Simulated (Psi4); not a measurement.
## Run report: SiCl₂, property calculation

System: SiCl₂.
Method: HF/cc-pCVQZ, RHF (Psi4 1.11).

The geometry comes from this level: PBE0-D4/def2-TZVP.

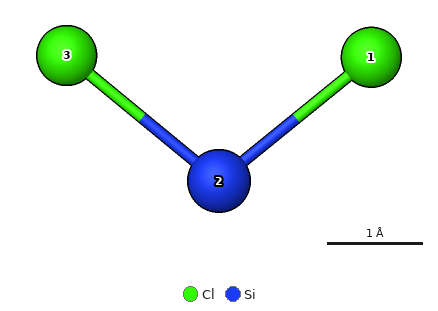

The structure (ball-and-stick view, seen on its broad side; atoms are numbered from 1 in the order of the input). Bond lengths as drawn: Cl–Si 2.08 Å.

**The input (input.in)**
```
memory 1600 mb

molecule {
  0 1
  Cl     0.293800     1.603800     0.338000
  Si    -0.770100    -0.010400    -0.422000
  Cl     0.476300    -1.593400     0.084000
  units angstrom
  symmetry c1
}

set {
  basis    cc-pCVQZ
  puream   true
  scf_type df
}

E, wfn = energy("scf", return_wfn=True)
oeprop(wfn, "DIPOLE", "QUADRUPOLE", "MULLIKEN_CHARGES", "LOWDIN_CHARGES")
```

Machine: 1 thread of AMD EPYC (Zen 5), 16 GiB of memory available, shared host.

Run as:
```bash
psi4 -n 1 input.in input.out
```

**The program's output**
```
Psi4 1.11 release

   => Loading Basis Set <=

    Name: CC-PCVQZ
    Role: ORBITAL
    Keyword: BASIS

         ---------------------------------------------------------
                                   SCF
                              RHF Reference
                        1 Threads,   1525 MiB Core
         ---------------------------------------------------------

  ==> Geometry <==

    Molecular point group: c1
    Full point group: Cs

    Geometry (in Angstrom), charge = 0, multiplicity = 1:

       Center              X                  Y                   Z               Mass
    ------------   -----------------  -----------------  -----------------  -----------------
         CL           0.357194820952     1.610594751074     0.000000000000    34.968852682000
         SI          -0.940850913083    -0.011195038743     0.000000000000    27.976926534650
         CL           0.395535533537    -1.601638129611    -0.000000000000    34.968852682000

  Running in c1 symmetry.

  Rotational constants: A =      0.48614  B =      0.09343  C =      0.07837 [cm^-1]
  Rotational constants: A =  14573.97015  B =   2800.85030  C =   2349.34852 [MHz]
  Nuclear repulsion =  168.862006344462941

  Charge       = 0
  Multiplicity = 1
  Electrons    = 48
  Nalpha       = 24
  Nbeta        = 24

  ==> Algorithm <==

  SCF Algorithm Type is DF.
  DIIS enabled.
  MOM disabled.
  Fractional occupation disabled.
  Guess Type is SAD.
  Energy threshold   = 1.00e-06
  Density threshold  = 1.00e-06
  Integral threshold = 1.00e-12

  ==> Primary Basis <==

  Basis Set: CC-PCVQZ
    Blend: CC-PCVQZ
    Number of shells: 87
    Number of basis functions: 327
    Number of Cartesian functions: 417
    Spherical Harmonics?: true
    Max angular momentum: 4

   => Loading Basis Set <=

    Name: (CC-PCVQZ AUX)
    Role: JKFIT
    Keyword: DF_BASIS_SCF

  ==> Integral Setup <==

  DFHelper Memory: AOs need 0.275 GiB; user supplied 1.118 GiB.
  SCF_SUBTYPE=INCORE selected. In-core MEM_DF algorithm will be used.
  Using in-core AOs.

  ==> MemDFJK: Density-Fitted J/K Matrices <==

    J tasked:                   Yes
    K tasked:                   Yes
    wK tasked:                   No
    Memory [MiB]:              1144
    Algorithm:                 Core
    Schwarz Cutoff:           1E-12
    Mask sparsity (%):      17.8511
    Fitting Condition:        1E-10

   => Auxiliary Basis Set <=

  Basis Set: (CC-PCVQZ AUX)
    Blend: DEF2-UNIVERSAL-JKFIT
    Number of shells: 114
    Number of basis functions: 384
    Number of Cartesian functions: 465
    Spherical Harmonics?: true
    Max angular momentum: 4

  Minimum eigenvalue in the overlap matrix is 2.5201444784E-05.
  Reciprocal condition number of the overlap matrix is 4.3308380365E-06.
    Using symmetric orthogonalization.

  ==> Pre-Iterations <==

  SCF Guess: Superposition of Atomic Densities via on-the-fly atomic UHF (no occupation information).

   -------------------------
    Irrep   Nso     Nmo
   -------------------------
     A        327     327
   -------------------------
    Total     327     327
   -------------------------

  ==> Iterations <==

                           Total Energy        Delta E     RMS |[F,P]|

   @DF-RHF iter SAD: -1207.58388345587400   -1.20758e+03   0.00000e+00
   @DF-RHF iter   1: -1208.04285047456551   -4.58967e-01   9.53080e-04 ADIIS/DIIS
   @DF-RHF iter   2: -1208.06391076237151   -2.10603e-02   3.51881e-04 ADIIS/DIIS
   @DF-RHF iter   3: -1208.06810275436851   -4.19199e-03   6.63212e-05 DIIS
   @DF-RHF iter   4: -1208.06845574309818   -3.52989e-04   2.16229e-05 DIIS
   @DF-RHF iter   5: -1208.06853729114027   -8.15480e-05   6.36515e-06 DIIS
   @DF-RHF iter   6: -1208.06854519304579   -7.90191e-06   1.88763e-06 DIIS
   @DF-RHF iter   7: -1208.06854581608013   -6.23034e-07   5.83617e-07 DIIS
  Energy and wave function converged.

  ==> Post-Iterations <==

    Orbital Energies [Eh]
    ---------------------

    Doubly Occupied:

       1A   -104.842505     2A   -104.842493     3A    -68.878018
       4A    -10.569347     5A    -10.569332     6A     -8.035738
       7A     -8.035725     8A     -8.035036     9A     -8.035023
      10A     -8.034863    11A     -8.034849    12A     -6.216878
      13A     -4.318021    14A     -4.317688    15A     -4.317058
      16A     -1.124335    17A     -1.093396    18A     -0.672676
      19A     -0.551559    20A     -0.519848    21A     -0.506979
      22A     -0.474729    23A     -0.459667    24A     -0.375258

    Virtual:

      25A      0.009036    26A      0.097707    27A      0.112854
      28A      0.166342    29A      0.195297    30A      0.218815
      31A      0.218940    32A      0.242441    33A      0.253713
      34A      0.286309    35A      0.288681    36A      0.316315
      37A      0.360378    38A      0.366685    39A      0.378919
      40A      0.403807    41A      0.408686    42A      0.470434
      43A      0.489404    44A      0.523433    45A      0.527366
      46A      0.544321    47A      0.569842    48A      0.604842
      49A      0.628386    50A      0.643601    51A      0.694230
      52A      0.713813    53A      0.737577    54A      0.744304
      55A      0.814870    56A      0.825575    57A      0.863176
      58A      0.880116    59A      0.889254    60A      0.903244
      61A      0.915819    62A      0.925256    63A      1.022133
      64A      1.060968    65A      1.064530    66A      1.087758
      67A      1.107329    68A      1.109296    69A      1.214199
      70A      1.303202    71A      1.466107    72A      1.472158
      73A      1.472599    74A      1.474089    75A      1.491582
      76A      1.505000    77A      1.507462    78A      1.511399
      79A      1.537950    80A      1.551496    81A      1.561525
      82A      1.561536    83A      1.583317    84A      1.594070
      85A      1.624224    86A      1.627813    87A      1.687931
      88A      1.687988    89A      1.690104    90A      1.724551
      91A      1.759217    92A      1.801774    93A      1.867154
      94A      1.892203    95A      1.947133    96A      1.973331
      97A      1.987053    98A      2.032266    99A      2.139425
     100A      2.141444   101A      2.178170   102A      2.228568
     103A      2.232063   104A      2.256114   105A      2.266391
     106A      2.332317   107A      2.339767   108A      2.370410
     109A      2.395045   110A      2.419548   111A      2.441001
     112A      2.480240   113A      2.481682   114A      2.511718
     115A      2.532332   116A      2.726905   117A      2.841858
     118A      2.877736   119A      2.897962   120A      2.927132
     121A      2.972188   122A      3.013183   123A      3.033993
     124A      3.538381   125A      3.806302   126A      3.837577
     127A      3.938032   128A      3.939074   129A      3.943731
     130A      3.946026   131A      3.947747   132A      3.948588
     133A      3.951411   134A      3.972228   135A      3.986819
     136A      3.988538   137A      4.006923   138A      4.009125
     139A      4.037930   140A      4.068551   141A      4.070389
     142A      4.070465   143A      4.077522   144A      4.078816
     145A      4.079275   146A      4.104975   147A      4.106807
     148A      4.148680   149A      4.232220   150A      4.307513
     151A      4.313357   152A      4.319807   153A      4.326361
     154A      4.337900   155A      4.345984   156A      4.442592
     157A      4.458758   158A      4.502993   159A      4.530429
     160A      4.577709   161A      4.595230   162A      4.728686
     163A      4.849807   164A      4.859584   165A      4.872777
     166A      4.886563   167A      4.949382   168A      5.327009
     169A      5.716184   170A      5.766127   171A      5.788063
     172A      5.808425   173A      5.870085   174A      6.422995
     175A      6.497942   176A      6.835714   177A      6.861529
     178A      6.930349   179A      7.064874   180A      7.314638
     181A     10.094424   182A     10.133835   183A     11.575685
     184A     11.853032   185A     11.949585   186A     12.034837
     187A     12.036867   188A     12.050656   189A     12.063133
     190A     12.150178   191A     12.154926   192A     12.157863
     193A     12.227462   194A     12.498649   195A     12.691804
     196A     13.966894   197A     13.984421   198A     13.997426
     199A     14.020491   200A     14.024379   201A     14.200170
     202A     14.269712   203A     18.034159   204A     18.047694
     205A     18.062754   206A     18.087677   207A     18.431297
     208A     18.503092   209A     18.593369   210A     21.655275
     211A     21.655885   212A     21.659224   213A     21.659390
     214A     21.672981   215A     21.681687   216A     21.691048
     217A     21.691962   218A     21.729150   219A     21.732222
     220A     21.736454   221A     21.739357   222A     21.744187
     223A     21.760829   224A     21.951692   225A     21.971037
     226A     22.007752   227A     22.085722   228A     22.256440
     229A     32.734705   230A     33.010495   231A     33.169830
     232A     34.027374   233A     34.038398   234A     37.993587
     235A     37.997427   236A     38.005992   237A     38.014617
     238A     38.076932   239A     38.079133   240A     38.079947
     241A     38.122648   242A     38.260923   243A     38.287649
     244A     39.248917   245A     39.249058   246A     39.252033
     247A     39.252697   248A     39.253801   249A     39.255574
     250A     39.255680   251A     39.262201   252A     39.262398
     253A     48.656671   254A     48.664300   255A     48.669042
     256A     48.677298   257A     48.682799   258A     48.738390
     259A     48.773972   260A     52.114046   261A     52.125094
     262A     52.135749   263A     52.160577   264A     52.515635
     265A     52.571637   266A     54.977720   267A     64.801749
     268A     64.815163   269A     64.835214   270A     64.890423
     271A     65.013171   272A     65.798904   273A     65.799049
     274A     65.799101   275A     65.799105   276A     65.799405
     277A     65.799491   278A     65.800109   279A     65.800127
     280A     65.800811   281A     65.800910   282A     65.801022
     283A     65.801550   284A     65.801835   285A     65.801963
     286A     65.802874   287A     65.802889   288A     65.802889
     289A     65.802913   290A     76.308009   291A     76.308325
     292A     76.309926   293A     76.310083   294A     76.316906
     295A     76.322093   296A     76.326650   297A     76.327359
     298A     76.349707   299A     76.350446   300A     76.350646
     301A     76.358721   302A     76.359962   303A     76.365504
     304A     98.288136   305A     98.316273   306A    101.973072
     307A    102.247306   308A    102.408929   309A    111.200628
     310A    111.203808   311A    111.209725   312A    111.216080
     313A    111.261302   314A    111.262845   315A    111.263421
     316A    111.293921   317A    111.387469   318A    111.400451
     319A    167.131746   320A    167.137855   321A    167.142962
     322A    167.159843   323A    167.369786   324A    167.404071
     325A    266.399026   326A    456.456731   327A    456.560271

    Final Occupation by Irrep:
              A
    DOCC [    24 ]
    NA   [    24 ]
    NB   [    24 ]

  @DF-RHF Final Energy: -1208.06854581608013

   => Energetics <=

    Nuclear Repulsion Energy =            168.8620063444629409
    One-Electron Energy =               -2008.1387500516191267
    Two-Electron Energy =                 631.2081978910762246
    Total Energy =                      -1208.0685458160799044

Computation Completed

Properties will be evaluated at   0.000000,   0.000000,   0.000000 [a0]

Properties computed using the SCF density matrix

 Multipole Moments:

 ------------------------------------------------------------------------------------
     Multipole            Electronic (a.u.)      Nuclear  (a.u.)        Total (a.u.)
 ------------------------------------------------------------------------------------

 L = 1.  Multiply by 2.5417464519 to convert [e a0] to [Debye]
 Dipole X            :          0.3049137           -0.7095860           -0.4046724
 Dipole Y            :          0.0038006           -0.0084433           -0.0046427
 Dipole Z            :          0.0000000            0.0000000            0.0000000
 Magnitude           :                                                    0.4046990

 ------------------------------------------------------------------------------------

	total time  =          4 seconds =       0.07 minutes

Properties will be evaluated at   0.000000,   0.000000,   0.000000 [a0]
OEProp: No title given, name of density matrix used for the following properties is 'SCF density'

 Multipole Moments:

 ------------------------------------------------------------------------------------
     Multipole            Electronic (a.u.)      Nuclear  (a.u.)        Total (a.u.)
 ------------------------------------------------------------------------------------

 L = 1.  Multiply by 2.5417464519 to convert [e a0] to [Debye]
 Dipole X            :          0.3049137           -0.7095860           -0.4046724
 Dipole Y            :          0.0038006           -0.0084433           -0.0046427
 Dipole Z            :          0.0000000            0.0000000            0.0000000
 Magnitude           :                                                    0.4046990

 L = 2.  Multiply by 1.3450342976 to convert [e a0^2] to [Debye ang]
 Quadrupole XX       :        -90.7627741           61.4988310          -29.2639432
 Quadrupole XY       :          3.0228866           -3.0071495            0.0157371
 Quadrupole XZ       :         -0.0000000           -0.0000000           -0.0000000
 Quadrupole YY       :       -343.7883740          313.2151578          -30.5732162
 Quadrupole YZ       :          0.0000000            0.0000000            0.0000000
 Quadrupole ZZ       :        -26.8940263            0.0000000          -26.8940263
 Traceless XX        :         63.0522840          -63.4058319           -0.3535479
 Traceless YY        :       -189.9733158          188.3104948           -1.6628210
 Traceless ZZ        :        126.9210318         -124.9046629            2.0163689

 ------------------------------------------------------------------------------------
  Mulliken Charges: (a.u.)
   Center  Symbol    Alpha    Beta     Spin     Total
       1    CL     8.63908  8.63908  0.00000 -0.27816
       2    SI     6.72181  6.72181  0.00000  0.55637
       3    CL     8.63911  8.63911  0.00000 -0.27821

   Total alpha = 24.00000, Total beta = 24.00000, Total charge = -0.00000

  Lowdin Charges: (a.u.)
   Center  Symbol    Alpha    Beta     Spin     Total
       1    CL     8.33047  8.33047  0.00000  0.33906
       2    SI     7.33900  7.33900  0.00000 -0.67800
       3    CL     8.33053  8.33053  0.00000  0.33895

  Total alpha = 24.00000, Total beta = 24.00000, Total charge = -0.00000

    Psi4 run time: 0:00:03.75
```

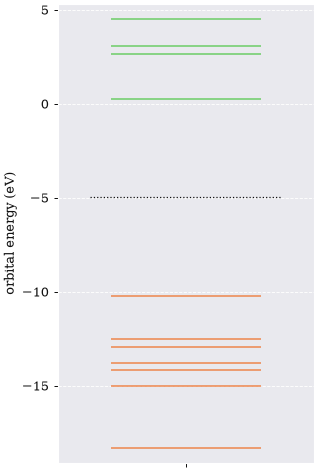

Orbital energies near the frontier; the dotted line parts filled from empty levels, and levels within 0.02 eV of each other stand side by side. Highest filled −10.21 eV, lowest empty 0.25 eV, 10.46 eV apart.

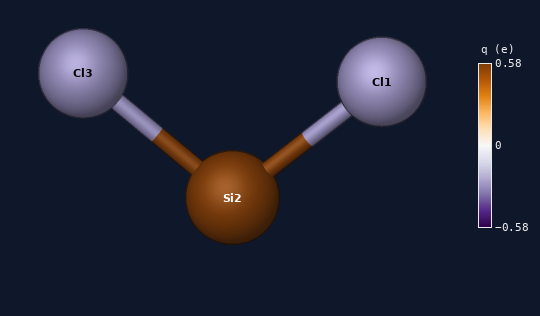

Mulliken charges, as the colour of each atom (ball-and-stick view, seen at a tilt; atoms are numbered from 1 in the order of the input). By element: Cl −0.28 and Si +0.56 e.

**Summary**

```tsv
quantity	value
outcome	converged
total energy	−1208.068546 hartree
basis functions	327
HOMO	−10.21 eV
LUMO	0.25 eV
dipole moment	1.03 D
wall time	4.5 s
peak memory	0.61 GiB
```
